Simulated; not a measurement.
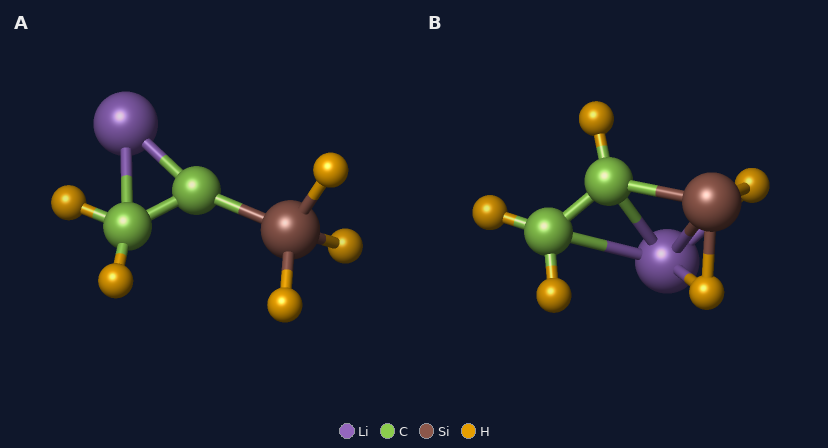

2 stationary structures of one formula. Geometries: PBE-D4/def2-SVP. Electronic energies: PBE-D4/def2-SVP, without zero-point energy. No frequency run is at hand to confirm each as a minimum. Each is one conformer, not always the lowest.

Which structure is the most stable?

B is lowest; A lies 0.638 eV above it.

Timing: of two timed runs behind this (inputs of 9 atoms), the shorter took 17 s of wall time and the longer 39 s, on 2 threads of Arm Neoverse V1. The hosts were shared with other jobs. The program was a development build.
